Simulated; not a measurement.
# SiH6ClOF: molecular dynamics (part 1 of 4)

System: SiH6ClOF.
Method: UKS BLYP/def2-SVP.

It belongs to a series of runs on one base structure; here: dynamics from the highest image of the converged band. Figures and captions count atoms from 1; the log counts them from 0 in places.

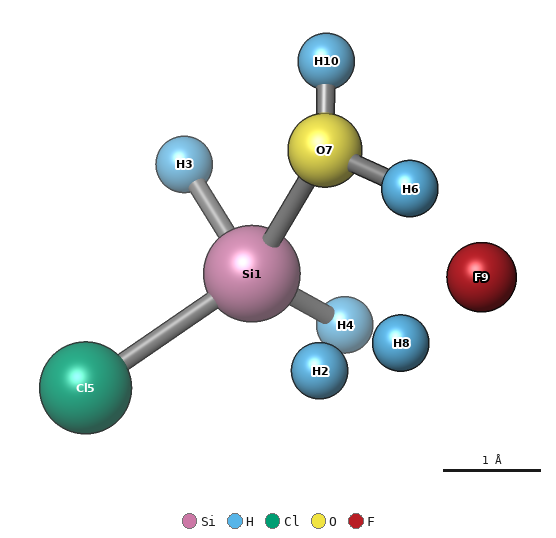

**Figure 1.** The structure as given in the input (ball-and-stick view, seen at a tilt; atoms are numbered from 1 in the order of the input). Bond lengths as drawn: Cl–Si 2.13 Å, H–O 0.98 to 1.13 Å, H–Si 1.50 to 1.51 Å and O–Si 1.87 Å.

Input
```yaml
crystal:
  periodic: [false, false, false]
  atoms:
    - { symbol: Si, position_ang: [-0.709885, 0.678858, 0.093115] }
    - { symbol: H, position_ang: [0.111704, -0.276302, 1.270221] }
    - { symbol: H, position_ang: [-1.019055, 1.595587, -1.069938] }
    - { symbol: H, position_ang: [-1.896168, -0.231283, 0.175996] }
    - { symbol: Cl, position_ang: [-0.593974, 2.191568, 1.581677] }
    - { symbol: H, position_ang: [1.057052, -1.010635, -0.53948] }
    - { symbol: O, position_ang: [0.680781, -0.027309, -0.938304] }
    - { symbol: H, position_ang: [0.572225, -1.120308, 0.991022] }
    - { symbol: F, position_ang: [1.167116, -1.913339, 0.340624] }
    - { symbol: H, position_ang: [0.630303, 0.113264, -1.904933] }
magnetization:
  spin_polarized: true
basis:
  gaussian: { orbitals: def2-SVP }
hamiltonian:
  xc: blyp
md:
  timestep: 0.5
  n_steps: 200
  ensemble: nve
  temperature: 100.0
  initial_velocities: maxwell_boltzmann
  seed: 2379
```

Run on 2 threads of Arm Neoverse V1, 24 GiB of memory available, shared host.

Command:
```bash
dft run input.yaml --threads 2 --pin off --max-ram 3072MiB --backend cpu --events-out ev --progress --plain --runs-dir out
```

What the program printed
```
Engine: dft, aarch64-unknown-linux-gnu
Functional definition: BLYP
  parameter beta = 0.0042
  parameter a = 0.04918
  parameter b = 0.132
  parameter c = 0.2533
  parameter d = 0.349
  exchange = b88_x(beta = beta)
  correlation = lyp_c(a = a, b = b, c = c, d = d)
1030 factors; their error is unknown
mean field evaluation 1: about -25245.5429 eV, gradient 3.8e1 eV
mean field evaluation 2: about -25232.2192 eV, gradient 7.2e1 eV
mean field evaluation 4: about -25250.5076 eV, gradient 2.7e0 eV
mean field evaluation 8: about -25250.5304 eV, gradient 3.1e-1 eV
mean field evaluation 16: about -25250.4689 eV, gradient 8.5e-5 eV
mean field -25250.46890295 eV, -927.9376168010 hartree, gradient 2.8e-5 eV, S^2 0.000000; 0 other end points of the search recorded, 0 dependent functions left out
the calculation of the forces begins
reference -25250.46921371 eV, -927.9376282211 hartree; 27, 27 occupied and 67, 67 virtual orbitals, 1030 factors
md step     0: t =     0.00 fs  T =   100.0 K  F+E_penalty+E_count = -25250.46890295 eV  E_kin = 0.103408 eV  conserved = -25250.36549496 eV  (29 SCF iters)
these checks for a lower state are left out or cut short: starts, cluster_reference, orbital_swaps, neighbouring_geometries, increment
1030 factors; their error is unknown
mean field -25250.46780874 eV, -927.9375765894 hartree, gradient 6.1e-6 eV, S^2 0.000000; 0 other end points of the search recorded, 0 dependent functions left out
the calculation of the forces begins
reference -25250.46811984 eV, -927.9375880222 hartree; 27, 27 occupied and 67, 67 virtual orbitals, 1030 factors
md step     1: t =     0.50 fs  T =    98.9 K  F+E_penalty+E_count = -25250.46780874 eV  E_kin = 0.102319 eV  conserved = -25250.36548946 eV  (32 SCF iters)
[... from here on the SCF iterations and repeated set-up lines of each step are left out, up to the last step ...]
md step     2: t =     1.00 fs  T =    95.9 K  F+E_penalty+E_count = -25250.46461213 eV  E_kin = 0.099139 eV  conserved = -25250.36547324 eV  (33 SCF iters)
md step     3: t =     1.50 fs  T =    91.0 K  F+E_penalty+E_count = -25250.45957120 eV  E_kin = 0.094123 eV  conserved = -25250.36544788 eV  (33 SCF iters)
md step     4: t =     2.00 fs  T =    84.8 K  F+E_penalty+E_count = -25250.45308878 eV  E_kin = 0.087673 eV  conserved = -25250.36541597 eV  (33 SCF iters)
md step     5: t =     2.50 fs  T =    77.6 K  F+E_penalty+E_count = -25250.44567091 eV  E_kin = 0.080291 eV  conserved = -25250.36538028 eV  (33 SCF iters)
md step     6: t =     3.00 fs  T =    70.1 K  F+E_penalty+E_count = -25250.43787717 eV  E_kin = 0.072532 eV  conserved = -25250.36534532 eV  (26 SCF iters)
md step     7: t =     3.50 fs  T =    62.8 K  F+E_penalty+E_count = -25250.43026175 eV  E_kin = 0.064948 eV  conserved = -25250.36531408 eV  (26 SCF iters)
md step     8: t =     4.00 fs  T =    56.1 K  F+E_penalty+E_count = -25250.42332078 eV  E_kin = 0.058032 eV  conserved = -25250.36528928 eV  (25 SCF iters)
md step     9: t =     4.50 fs  T =    50.5 K  F+E_penalty+E_count = -25250.41744674 eV  E_kin = 0.052174 eV  conserved = -25250.36527318 eV  (26 SCF iters)
md step    10: t =     5.00 fs  T =    46.1 K  F+E_penalty+E_count = -25250.41289552 eV  E_kin = 0.047629 eV  conserved = -25250.36526681 eV  (26 SCF iters)
md step    11: t =     5.50 fs  T =    43.0 K  F+E_penalty+E_count = -25250.40977119 eV  E_kin = 0.044502 eV  conserved = -25250.36526960 eV  (25 SCF iters)
md step    12: t =     6.00 fs  T =    41.3 K  F+E_penalty+E_count = -25250.40803074 eV  E_kin = 0.042750 eV  conserved = -25250.36528033 eV  (25 SCF iters)
md step    13: t =     6.50 fs  T =    40.8 K  F+E_penalty+E_count = -25250.40750524 eV  E_kin = 0.042209 eV  conserved = -25250.36529667 eV  (25 SCF iters)
md step    14: t =     7.00 fs  T =    41.2 K  F+E_penalty+E_count = -25250.40793678 eV  E_kin = 0.042621 eV  conserved = -25250.36531561 eV  (25 SCF iters)
md step    15: t =     7.50 fs  T =    42.3 K  F+E_penalty+E_count = -25250.40902558 eV  E_kin = 0.043692 eV  conserved = -25250.36533394 eV  (25 SCF iters)
md step    16: t =     8.00 fs  T =    43.6 K  F+E_penalty+E_count = -25250.41048139 eV  E_kin = 0.045132 eV  conserved = -25250.36534916 eV  (25 SCF iters)
md step    17: t =     8.50 fs  T =    45.2 K  F+E_penalty+E_count = -25250.41206973 eV  E_kin = 0.046712 eV  conserved = -25250.36535760 eV  (26 SCF iters)
md step    18: t =     9.00 fs  T =    46.7 K  F+E_penalty+E_count = -25250.41365481 eV  E_kin = 0.048297 eV  conserved = -25250.36535824 eV  (34 SCF iters)
md step    19: t =     9.50 fs  T =    48.2 K  F+E_penalty+E_count = -25250.41522243 eV  E_kin = 0.049872 eV  conserved = -25250.36535071 eV  (34 SCF iters)
md step    20: t =    10.00 fs  T =    49.9 K  F+E_penalty+E_count = -25250.41688792 eV  E_kin = 0.051552 eV  conserved = -25250.36533545 eV  (30 SCF iters)
md step    21: t =    10.50 fs  T =    51.8 K  F+E_penalty+E_count = -25250.41888732 eV  E_kin = 0.053573 eV  conserved = -25250.36531462 eV  (33 SCF iters)
md step    22: t =    11.00 fs  T =    54.4 K  F+E_penalty+E_count = -25250.42154953 eV  E_kin = 0.056261 eV  conserved = -25250.36528894 eV  (32 SCF iters)
md step    23: t =    11.50 fs  T =    58.0 K  F+E_penalty+E_count = -25250.42526709 eV  E_kin = 0.060005 eV  conserved = -25250.36526245 eV  (33 SCF iters)
md step    24: t =    12.00 fs  T =    63.1 K  F+E_penalty+E_count = -25250.43045390 eV  E_kin = 0.065217 eV  conserved = -25250.36523662 eV  (32 SCF iters)
md step    25: t =    12.50 fs  T =    69.9 K  F+E_penalty+E_count = -25250.43751559 eV  E_kin = 0.072303 eV  conserved = -25250.36521303 eV  (32 SCF iters)
md step    26: t =    13.00 fs  T =    78.9 K  F+E_penalty+E_count = -25250.44682396 eV  E_kin = 0.081632 eV  conserved = -25250.36519209 eV  (32 SCF iters)
md step    27: t =    13.50 fs  T =    90.4 K  F+E_penalty+E_count = -25250.45870303 eV  E_kin = 0.093527 eV  conserved = -25250.36517620 eV  (32 SCF iters)
md step    28: t =    14.00 fs  T =   104.7 K  F+E_penalty+E_count = -25250.47341063 eV  E_kin = 0.108244 eV  conserved = -25250.36516646 eV  (31 SCF iters)
md step    29: t =    14.50 fs  T =   121.8 K  F+E_penalty+E_count = -25250.49111929 eV  E_kin = 0.125953 eV  conserved = -25250.36516669 eV  (31 SCF iters)
md step    30: t =    15.00 fs  T =   141.9 K  F+E_penalty+E_count = -25250.51187310 eV  E_kin = 0.146692 eV  conserved = -25250.36518129 eV  (32 SCF iters)
md step    31: t =    15.50 fs  T =   164.7 K  F+E_penalty+E_count = -25250.53552428 eV  E_kin = 0.170307 eV  conserved = -25250.36521768 eV  (32 SCF iters)
md step    32: t =    16.00 fs  T =   189.9 K  F+E_penalty+E_count = -25250.56164615 eV  E_kin = 0.196361 eV  conserved = -25250.36528469 eV  (31 SCF iters)
md step    33: t =    16.50 fs  T =   216.7 K  F+E_penalty+E_count = -25250.58944640 eV  E_kin = 0.224059 eV  conserved = -25250.36538702 eV  (31 SCF iters)
md step    34: t =    17.00 fs  T =   243.9 K  F+E_penalty+E_count = -25250.61773430 eV  E_kin = 0.252212 eV  conserved = -25250.36552241 eV  (31 SCF iters)
md step    35: t =    17.50 fs  T =   270.1 K  F+E_penalty+E_count = -25250.64499530 eV  E_kin = 0.279316 eV  conserved = -25250.36567947 eV  (31 SCF iters)
md step    36: t =    18.00 fs  T =   293.7 K  F+E_penalty+E_count = -25250.66959527 eV  E_kin = 0.303756 eV  conserved = -25250.36583892 eV  (30 SCF iters)
md step    37: t =    18.50 fs  T =   313.4 K  F+E_penalty+E_count = -25250.69006251 eV  E_kin = 0.324079 eV  conserved = -25250.36598305 eV  (31 SCF iters)
md step    38: t =    19.00 fs  T =   328.1 K  F+E_penalty+E_count = -25250.70534493 eV  E_kin = 0.339256 eV  conserved = -25250.36608942 eV  (30 SCF iters)
md step    39: t =    19.50 fs  T =   337.5 K  F+E_penalty+E_count = -25250.71513578 eV  E_kin = 0.349033 eV  conserved = -25250.36610275 eV  (31 SCF iters)
md step    40: t =    20.00 fs  T =   343.0 K  F+E_penalty+E_count = -25250.72064711 eV  E_kin = 0.354723 eV  conserved = -25250.36592423 eV  (30 SCF iters)
md step    41: t =    20.50 fs  T =   348.5 K  F+E_penalty+E_count = -25250.72587318 eV  E_kin = 0.360364 eV  conserved = -25250.36550911 eV  (30 SCF iters)
md step    42: t =    21.00 fs  T =   360.6 K  F+E_penalty+E_count = -25250.73788341 eV  E_kin = 0.372841 eV  conserved = -25250.36504215 eV  (31 SCF iters)
md step    43: t =    21.50 fs  T =   385.8 K  F+E_penalty+E_count = -25250.76387367 eV  E_kin = 0.398964 eV  conserved = -25250.36490974 eV  (31 SCF iters)
md step    44: t =    22.00 fs  T =   425.8 K  F+E_penalty+E_count = -25250.80565794 eV  E_kin = 0.440326 eV  conserved = -25250.36533223 eV  (30 SCF iters)
md step    45: t =    22.50 fs  T =   474.5 K  F+E_penalty+E_count = -25250.85670085 eV  E_kin = 0.490622 eV  conserved = -25250.36607841 eV  (30 SCF iters)
md step    46: t =    23.00 fs  T =   521.0 K  F+E_penalty+E_count = -25250.90547883 eV  E_kin = 0.538796 eV  conserved = -25250.36668249 eV  (30 SCF iters)
md step    47: t =    23.50 fs  T =   556.4 K  F+E_penalty+E_count = -25250.94225047 eV  E_kin = 0.575388 eV  conserved = -25250.36686216 eV  (31 SCF iters)
md step    48: t =    24.00 fs  T =   577.1 K  F+E_penalty+E_count = -25250.96343477 eV  E_kin = 0.596786 eV  conserved = -25250.36664917 eV  (31 SCF iters)
md step    49: t =    24.50 fs  T =   585.3 K  F+E_penalty+E_count = -25250.97147273 eV  E_kin = 0.605231 eV  conserved = -25250.36624132 eV  (30 SCF iters)
md step    50: t =    25.00 fs  T =   586.3 K  F+E_penalty+E_count = -25250.97207551 eV  E_kin = 0.606251 eV  conserved = -25250.36582494 eV  (31 SCF iters)
md step    51: t =    25.50 fs  T =   586.0 K  F+E_penalty+E_count = -25250.97142010 eV  E_kin = 0.605921 eV  conserved = -25250.36549869 eV  (30 SCF iters)
md step    52: t =    26.00 fs  T =   589.2 K  F+E_penalty+E_count = -25250.97456002 eV  E_kin = 0.609285 eV  conserved = -25250.36527497 eV  (31 SCF iters)
md step    53: t =    26.50 fs  T =   599.6 K  F+E_penalty+E_count = -25250.98513064 eV  E_kin = 0.620013 eV  conserved = -25250.36511804 eV  (30 SCF iters)
md step    54: t =    27.00 fs  T =   619.6 K  F+E_penalty+E_count = -25251.00577323 eV  E_kin = 0.640766 eV  conserved = -25250.36500767 eV  (29 SCF iters)
md step    55: t =    27.50 fs  T =   651.1 K  F+E_penalty+E_count = -25251.03831296 eV  E_kin = 0.673306 eV  conserved = -25250.36500659 eV  (31 SCF iters)
md step    56: t =    28.00 fs  T =   693.8 K  F+E_penalty+E_count = -25251.08273267 eV  E_kin = 0.717461 eV  conserved = -25250.36527160 eV  (31 SCF iters)
md step    57: t =    28.50 fs  T =   743.6 K  F+E_penalty+E_count = -25251.13491583 eV  E_kin = 0.768980 eV  conserved = -25250.36593565 eV  (29 SCF iters)
md step    58: t =    29.00 fs  T =   791.1 K  F+E_penalty+E_count = -25251.18497336 eV  E_kin = 0.818071 eV  conserved = -25250.36690261 eV  (31 SCF iters)
md step    59: t =    29.50 fs  T =   823.3 K  F+E_penalty+E_count = -25251.21912432 eV  E_kin = 0.851405 eV  conserved = -25250.36771976 eV  (31 SCF iters)
md step    60: t =    30.00 fs  T =   830.8 K  F+E_penalty+E_count = -25251.22677893 eV  E_kin = 0.859069 eV  conserved = -25250.36771015 eV  (29 SCF iters)
md step    61: t =    30.50 fs  T =   816.1 K  F+E_penalty+E_count = -25251.21039497 eV  E_kin = 0.843907 eV  conserved = -25250.36648761 eV  (30 SCF iters)
md step    62: t =    31.00 fs  T =   798.3 K  F+E_penalty+E_count = -25251.19015809 eV  E_kin = 0.825504 eV  conserved = -25250.36465455 eV  (31 SCF iters)
md step    63: t =    31.50 fs  T =   803.0 K  F+E_penalty+E_count = -25251.19408503 eV  E_kin = 0.830386 eV  conserved = -25250.36369888 eV  (30 SCF iters)
md step    64: t =    32.00 fs  T =   843.2 K  F+E_penalty+E_count = -25251.23643727 eV  E_kin = 0.871945 eV  conserved = -25250.36449262 eV  (31 SCF iters)
md step    65: t =    32.50 fs  T =   908.3 K  F+E_penalty+E_count = -25251.30544684 eV  E_kin = 0.939205 eV  conserved = -25250.36624139 eV  (31 SCF iters)
md step    66: t =    33.00 fs  T =   973.6 K  F+E_penalty+E_count = -25251.37434064 eV  E_kin = 1.006793 eV  conserved = -25250.36754738 eV  (30 SCF iters)
md step    67: t =    33.50 fs  T =  1019.1 K  F+E_penalty+E_count = -25251.42166660 eV  E_kin = 1.053845 eV  conserved = -25250.36782164 eV  (31 SCF iters)
md step    68: t =    34.00 fs  T =  1038.4 K  F+E_penalty+E_count = -25251.44113880 eV  E_kin = 1.073831 eV  conserved = -25250.36730822 eV  (31 SCF iters)
md step    69: t =    34.50 fs  T =  1037.4 K  F+E_penalty+E_count = -25251.43916017 eV  E_kin = 1.072715 eV  conserved = -25250.36644511 eV  (31 SCF iters)
md step    70: t =    35.00 fs  T =  1027.9 K  F+E_penalty+E_count = -25251.42846440 eV  E_kin = 1.062920 eV  conserved = -25250.36554477 eV  (31 SCF iters)
md step    71: t =    35.50 fs  T =  1023.3 K  F+E_penalty+E_count = -25251.42297132 eV  E_kin = 1.058148 eV  conserved = -25250.36482319 eV  (31 SCF iters)
md step    72: t =    36.00 fs  T =  1034.3 K  F+E_penalty+E_count = -25251.43401426 eV  E_kin = 1.069551 eV  conserved = -25250.36446328 eV  (31 SCF iters)
md step    73: t =    36.50 fs  T =  1066.4 K  F+E_penalty+E_count = -25251.46728251 eV  E_kin = 1.102717 eV  conserved = -25250.36456583 eV  (30 SCF iters)
md step    74: t =    37.00 fs  T =  1118.0 K  F+E_penalty+E_count = -25251.52119676 eV  E_kin = 1.156109 eV  conserved = -25250.36508738 eV  (31 SCF iters)
md step    75: t =    37.50 fs  T =  1181.4 K  F+E_penalty+E_count = -25251.58757943 eV  E_kin = 1.221698 eV  conserved = -25250.36588106 eV  (31 SCF iters)
md step    76: t =    38.00 fs  T =  1244.8 K  F+E_penalty+E_count = -25251.65401857 eV  E_kin = 1.287234 eV  conserved = -25250.36678430 eV  (30 SCF iters)
md step    77: t =    38.50 fs  T =  1295.0 K  F+E_penalty+E_count = -25251.70671902 eV  E_kin = 1.339123 eV  conserved = -25250.36759622 eV  (31 SCF iters)
md step    78: t =    39.00 fs  T =  1321.1 K  F+E_penalty+E_count = -25251.73409467 eV  E_kin = 1.366141 eV  conserved = -25250.36795405 eV  (31 SCF iters)
md step    79: t =    39.50 fs  T =  1320.1 K  F+E_penalty+E_count = -25251.73249536 eV  E_kin = 1.365115 eV  conserved = -25250.36737996 eV  (29 SCF iters)
md step    80: t =    40.00 fs  T =  1302.6 K  F+E_penalty+E_count = -25251.71276401 eV  E_kin = 1.346969 eV  conserved = -25250.36579533 eV  (30 SCF iters)
md step    81: t =    40.50 fs  T =  1291.8 K  F+E_penalty+E_count = -25251.70001322 eV  E_kin = 1.335852 eV  conserved = -25250.36416158 eV  (30 SCF iters)
md step    82: t =    41.00 fs  T =  1310.1 K  F+E_penalty+E_count = -25251.71869488 eV  E_kin = 1.354727 eV  conserved = -25250.36396823 eV  (29 SCF iters)
md step    83: t =    41.50 fs  T =  1359.7 K  F+E_penalty+E_count = -25251.77150652 eV  E_kin = 1.406016 eV  conserved = -25250.36549092 eV  (30 SCF iters)
md step    84: t =    42.00 fs  T =  1420.0 K  F+E_penalty+E_count = -25251.83574338 eV  E_kin = 1.468392 eV  conserved = -25250.36735127 eV  (30 SCF iters)
md step    85: t =    42.50 fs  T =  1464.6 K  F+E_penalty+E_count = -25251.88273527 eV  E_kin = 1.514562 eV  conserved = -25250.36817361 eV  (29 SCF iters)
md step    86: t =    43.00 fs  T =  1480.0 K  F+E_penalty+E_count = -25251.89821958 eV  E_kin = 1.530446 eV  conserved = -25250.36777324 eV  (30 SCF iters)
md step    87: t =    43.50 fs  T =  1469.4 K  F+E_penalty+E_count = -25251.88630258 eV  E_kin = 1.519519 eV  conserved = -25250.36678407 eV  (29 SCF iters)
md step    88: t =    44.00 fs  T =  1445.7 K  F+E_penalty+E_count = -25251.86084946 eV  E_kin = 1.494982 eV  conserved = -25250.36586762 eV  (30 SCF iters)
md step    89: t =    44.50 fs  T =  1421.8 K  F+E_penalty+E_count = -25251.83555434 eV  E_kin = 1.470233 eV  conserved = -25250.36532150 eV  (30 SCF iters)
md step    90: t =    45.00 fs  T =  1406.0 K  F+E_penalty+E_count = -25251.81901673 eV  E_kin = 1.453911 eV  conserved = -25250.36510536 eV  (31 SCF iters)
md step    91: t =    45.50 fs  T =  1402.0 K  F+E_penalty+E_count = -25251.81485453 eV  E_kin = 1.449782 eV  conserved = -25250.36507268 eV  (31 SCF iters)
md step    92: t =    46.00 fs  T =  1410.4 K  F+E_penalty+E_count = -25251.82365375 eV  E_kin = 1.458498 eV  conserved = -25250.36515593 eV  (29 SCF iters)
md step    93: t =    46.50 fs  T =  1429.8 K  F+E_penalty+E_count = -25251.84395682 eV  E_kin = 1.478550 eV  conserved = -25250.36540716 eV  (30 SCF iters)
md step    94: t =    47.00 fs  T =  1456.1 K  F+E_penalty+E_count = -25251.87161077 eV  E_kin = 1.505692 eV  conserved = -25250.36591831 eV  (30 SCF iters)
md step    95: t =    47.50 fs  T =  1481.4 K  F+E_penalty+E_count = -25251.89861190 eV  E_kin = 1.531918 eV  conserved = -25250.36669411 eV  (31 SCF iters)
md step    96: t =    48.00 fs  T =  1494.9 K  F+E_penalty+E_count = -25251.91339168 eV  E_kin = 1.545877 eV  conserved = -25250.36751443 eV  (30 SCF iters)
md step    97: t =    48.50 fs  T =  1486.0 K  F+E_penalty+E_count = -25251.90454666 eV  E_kin = 1.536679 eV  conserved = -25250.36786781 eV  (30 SCF iters)
md step    98: t =    49.00 fs  T =  1451.9 K  F+E_penalty+E_count = -25251.86859033 eV  E_kin = 1.501400 eV  conserved = -25250.36719071 eV  (29 SCF iters)
md step    99: t =    49.50 fs  T =  1404.2 K  F+E_penalty+E_count = -25251.81759805 eV  E_kin = 1.452040 eV  conserved = -25250.36555785 eV  (30 SCF iters)
md step   100: t =    50.00 fs  T =  1366.2 K  F+E_penalty+E_count = -25251.77688008 eV  E_kin = 1.412737 eV  conserved = -25250.36414326 eV  (30 SCF iters)
md step   101: t =    50.50 fs  T =  1357.0 K  F+E_penalty+E_count = -25251.76750591 eV  E_kin = 1.403264 eV  conserved = -25250.36424235 eV  (30 SCF iters)
md step   102: t =    51.00 fs  T =  1375.5 K  F+E_penalty+E_count = -25251.78809889 eV  E_kin = 1.422414 eV  conserved = -25250.36568443 eV  (29 SCF iters)
md step   103: t =    51.50 fs  T =  1402.1 K  F+E_penalty+E_count = -25251.81704864 eV  E_kin = 1.449916 eV  conserved = -25250.36713298 eV  (30 SCF iters)
md step   104: t =    52.00 fs  T =  1415.4 K  F+E_penalty+E_count = -25251.83133824 eV  E_kin = 1.463640 eV  conserved = -25250.36769826 eV  (30 SCF iters)
md step   105: t =    52.50 fs  T =  1405.0 K  F+E_penalty+E_count = -25251.82034173 eV  E_kin = 1.452919 eV  conserved = -25250.36742286 eV  (30 SCF iters)
```

Time and hardware: the BLYP/def2-SVP dynamics run behind this (10 atoms in its input) took 8.4 min of wall time on 2 threads of Arm Neoverse V1. The machine was shared, so the time is rough. The program was a development build.
